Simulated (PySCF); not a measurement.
# Two runs on C7H14S2Si

System: C7H14S2Si.
Method of run 1: GIAO BP86/6-31G* NMR shielding, non-relativistic, gas phase (PySCF 2.14.0).

The geometry comes from this level: GFN2-xTB. Text and figures count atoms from 1; the logs count them from 0 in places.

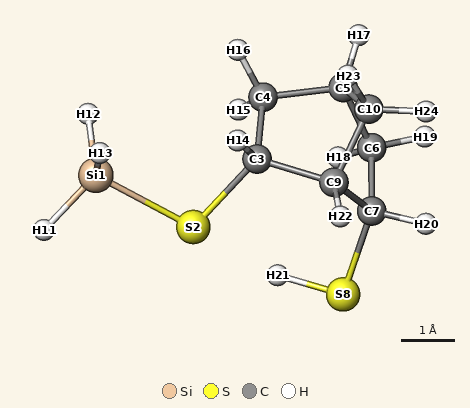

Fig. 1: The input geometry (ball-and-stick view, seen at a tilt; atoms are numbered from 1 in the order of the input). Bond lengths as drawn: C–C 1.53 to 1.54 Å, C–H 1.09 Å, C–S 1.82 to 1.83 Å, H–S 1.33 Å, H–Si 1.45 to 1.46 Å and S–Si 2.14 Å.

Input file, run 1:
```
{"job": {"xc": "BP86", "basis": "6-31G*", "kind": "nmr", "pop": false}, "charge": 0, "multiplicity": 1}
Si     3.629702     0.219869     0.163815
S      1.792105     1.275072    -0.133918
C      0.593938     0.078248     0.571548
C      0.306054    -1.127563    -0.341449
C     -1.222100    -1.233850    -0.287375
C     -1.807208    -0.107861    -1.148702
C     -1.635486     1.130250    -0.249035
S     -1.108949     2.644564    -1.108645
C     -0.803102     0.605516     0.930225
C     -1.516147    -0.739728     1.133593
H      4.623315     1.187771    -0.255722
H      3.616839    -0.986232    -0.657717
H      3.703465    -0.134932     1.577336
H      1.058814    -0.249491     1.504951
H      0.664252    -0.958484    -1.356882
H      0.785656    -2.029378     0.042056
H     -1.600812    -2.222330    -0.541696
H     -1.270688     0.001961    -2.090736
H     -2.858395    -0.279770    -1.379426
H     -2.604172     1.439919     0.154106
H      0.066541     2.203024    -1.535773
H     -0.787698     1.294195     1.773047
H     -1.058505    -1.358287     1.903952
H     -2.579151    -0.632719     1.340003
```

The first line tells a small driver script what to run in PySCF; the rest is the geometry in Å.

Launched with:
```bash
OMP_NUM_THREADS=1 python <driver script> task.json out
```

Hardware: 1 CPU thread, shared host.

Output (run 1):
```
coarse grid: 21160 points
cycle   1  E = -1361.1275616453  dE =  1.015e+00  |g| = 5.695e-01  |ddm| = 4.629e+00
cycle   2  E = -1360.9839898916  dE =  1.436e-01  |g| = 9.378e-01  |ddm| = 1.952e+00
cycle   3  E = -1361.2182068695  dE = -2.342e-01  |g| = 1.590e-01  |ddm| = 1.374e+00
cycle   4  E = -1361.2245068807  dE = -6.300e-03  |g| = 4.967e-02  |ddm| = 2.968e-01
cycle   5  E = -1361.2251345787  dE = -6.277e-04  |g| = 1.253e-02  |ddm| = 6.660e-02
cycle   6  E = -1361.2251702545  dE = -3.568e-05  |g| = 4.475e-03  |ddm| = 2.069e-02
cycle   7  E = -1361.2251762167  dE = -5.962e-06  |g| = 8.619e-04  |ddm| = 7.281e-03
final grid: 189088 points
cycle   8  E = -1361.0721712137  dE = -7.798e-05  |g| = 8.631e-03  |ddm| = 5.636e-02
cycle   9  E = -1361.0721154861  dE =  5.573e-05  |g| = 1.677e-02  |ddm| = 2.922e-02
cycle  10  E = -1361.0721901012  dE = -7.462e-05  |g| = 1.450e-03  |ddm| = 2.190e-02
cycle  11  E = -1361.0721905920  dE = -4.907e-07  |g| = 5.052e-04  |ddm| = 2.588e-03
cycle  12  E = -1361.0721906574  dE = -6.543e-08  |g| = 6.241e-05  |ddm| = 6.487e-04
cycle  13  E = -1361.0721906583  dE = -9.181e-10  |g| = 2.793e-05  |ddm| = 1.271e-04
converged SCF energy = -1361.0721906583

GIAO shielding tensors (ppm)
atom      isotropic    diamagn.    paramagn.     s11        s22        s33       span
  0 Si     430.311     883.124    -452.812    387.600    424.513    478.821     91.220
  1 S      643.916    1058.059    -414.143    476.418    601.371    853.960    377.543
  2 C      141.246     247.349    -106.103    119.344    139.934    164.460     45.116
  3 C      146.752     249.768    -103.016    124.138    151.789    164.331     40.193
  4 C      152.382     243.613     -91.231    140.594    145.064    171.486     30.892
  5 C      146.867     249.062    -102.194    126.523    148.003    166.076     39.553
  6 C      143.464     244.190    -100.726    120.484    145.251    164.657     44.173
  7 S      558.220    1055.484    -497.264    425.382    519.110    730.168    304.786
  8 C      142.203     242.600    -100.396    125.237    141.362    160.012     34.774
  9 C      149.888     250.943    -101.055    139.385    144.016    166.261     26.876
 10 H       27.747      29.169      -1.423     24.041     25.246     33.953      9.911
 11 H       27.554      30.487      -2.933     23.213     26.528     32.920      9.707
 12 H       27.813      30.333      -2.519     24.208     25.916     33.316      9.108
 13 H       28.896      33.618      -4.722     23.062     30.527     33.099     10.037
 14 H       30.635      33.016      -2.381     27.266     30.514     34.123      6.858
 15 H       29.785      32.712      -2.927     25.356     28.824     35.174      9.819
 16 H       30.037      30.103      -0.066     25.886     27.028     37.197     11.311
 17 H       30.729      31.490      -0.760     27.976     29.754     34.457      6.481
 18 H       29.720      30.508      -0.788     25.970     27.476     35.714      9.745
 19 H       29.149      30.060      -0.911     24.045     28.543     34.859     10.814
 20 H       29.058      30.612      -1.554     19.572     30.660     36.941     17.369
 21 H       29.724      30.228      -0.504     26.578     27.617     34.978      8.399
 22 H       30.808      31.785      -0.977     26.555     28.015     37.855     11.300
 23 H       30.712      31.454      -0.742     26.610     27.573     37.953     11.343
```

Run 2 used a changed input.

The two runs side by side:

| quantity | run 1 | run 2 |
| --- | --- | --- |
| outcome | converged | converged |
| total energy (hartree) | −1361.072191 | −1360.833826 |
| HOMO (eV) | −5.16 | −7.59 |
| LUMO (eV) | −0.65 | 1.29 |
| dipole moment (D) | 3.61 | 3.69 |
| shielding of Si1 (ppm) | 430.3 | 445.5 |
| shielding of S2 (ppm) | 643.9 | 669.2 |
| shielding of C3 (ppm) | 141.2 | 149.6 |
| shielding of C5 (ppm) | 152.4 | 158.1 |
| shielding of C7 (ppm) | 143.5 | 151.0 |
| shielding of S8 (ppm) | 558.2 | 576.0 |
| shielding of C9 (ppm) | 142.2 | 147.7 |
| SCF iterations | 13 | 12 |
| basis functions | 180 | 180 |
| wall time (shared host) | 60 s | 51 s |

Which change of the input explains these differences?

The change (lines with − go, lines with + come):
```diff
-"xc": "BP86"
+"xc": "CAM-B3LYP"
```

The total energies belong to different methods, so their difference says nothing on which is more stable or more accurate. The HOMO goes from −5.16 to −7.59 eV. The LUMO goes from −0.65 to 1.29 eV. The dipole moment goes from 3.61 to 3.69 D. Of all shieldings, the largest change is that of S2, by +25.2 ppm. The functional changes from BP86 to CAM-B3LYP. Exact exchange removes part of the self-interaction error of semilocal functionals, which pushes filled and empty levels apart. The SCF takes 12 iterations against 13.

Output (run 2):
```
coarse grid: 21160 points
cycle   1  E = -1360.9000460625  dE =  1.696e+00  |g| = 3.773e-01  |ddm| = 4.483e+00
cycle   2  E = -1360.9330484745  dE = -3.300e-02  |g| = 2.583e-01  |ddm| = 8.971e-01
cycle   3  E = -1360.9514945929  dE = -1.845e-02  |g| = 4.197e-02  |ddm| = 3.747e-01
cycle   4  E = -1360.9519662255  dE = -4.716e-04  |g| = 1.673e-02  |ddm| = 7.557e-02
cycle   5  E = -1360.9520442044  dE = -7.798e-05  |g| = 3.688e-03  |ddm| = 2.679e-02
cycle   6  E = -1360.9520480374  dE = -3.833e-06  |g| = 1.008e-03  |ddm| = 6.558e-03
final grid: 189088 points
cycle   7  E = -1360.8338222967  dE = -3.399e-05  |g| = 3.681e-03  |ddm| = 2.620e-02
cycle   8  E = -1360.8338222517  dE =  4.494e-08  |g| = 3.976e-03  |ddm| = 9.077e-03
cycle   9  E = -1360.8338261452  dE = -3.893e-06  |g| = 3.487e-04  |ddm| = 4.572e-03
cycle  10  E = -1360.8338261745  dE = -2.930e-08  |g| = 1.800e-04  |ddm| = 6.750e-04
cycle  11  E = -1360.8338261828  dE = -8.293e-09  |g| = 3.760e-05  |ddm| = 2.424e-04
cycle  12  E = -1360.8338261832  dE = -4.175e-10  |g| = 8.328e-06  |ddm| = 6.527e-05
converged SCF energy = -1360.8338261832

GIAO shielding tensors (ppm)
atom      isotropic    diamagn.    paramagn.     s11        s22        s33       span
  0 Si     445.547     882.055    -436.508    406.456    439.822    490.364     83.908
  1 S      669.156    1058.294    -389.137    503.594    631.021    872.855    369.261
  2 C      149.606     246.991     -97.385    128.848    149.250    170.718     41.870
  3 C      151.805     249.033     -97.228    129.309    156.757    169.350     40.041
  4 C      158.148     243.187     -85.039    146.020    151.547    176.876     30.855
  5 C      151.995     248.090     -96.095    132.016    153.083    170.886     38.870
  6 C      151.043     243.436     -92.393    130.389    152.331    170.410     40.021
  7 S      575.969    1055.258    -479.289    435.668    537.039    755.201    319.533
  8 C      147.717     242.087     -94.369    130.939    146.995    165.218     34.279
  9 C      154.576     250.501     -95.925    145.192    148.333    170.202     25.010
 10 H       27.966      29.082      -1.116     24.149     25.422     34.327     10.178
 11 H       27.874      30.455      -2.581     23.476     26.993     33.152      9.676
 12 H       28.053      30.292      -2.239     24.330     26.266     33.563      9.234
 13 H       29.350      33.973      -4.622     23.326     30.818     33.906     10.581
 14 H       30.879      33.080      -2.201     27.354     30.645     34.639      7.284
 15 H       30.076      32.856      -2.780     25.465     29.020     35.745     10.280
 16 H       30.312      30.180       0.131     25.933     27.192     37.810     11.877
 17 H       30.959      31.400      -0.441     28.071     29.830     34.976      6.905
 18 H       29.946      30.538      -0.593     25.956     27.591     36.291     10.335
 19 H       29.523      30.250      -0.727     24.210     28.709     35.651     11.441
 20 H       29.253      30.555      -1.302     19.769     30.843     37.147     17.378
 21 H       29.982      30.334      -0.352     26.621     27.692     35.633      9.012
 22 H       31.054      31.940      -0.885     26.631     28.207     38.325     11.694
 23 H       30.952      31.666      -0.715     26.669     27.722     38.464     11.794
```

Hardware for the timed runs behind this: one thread of AMD EPYC 7B13. The machines were shared with other jobs.
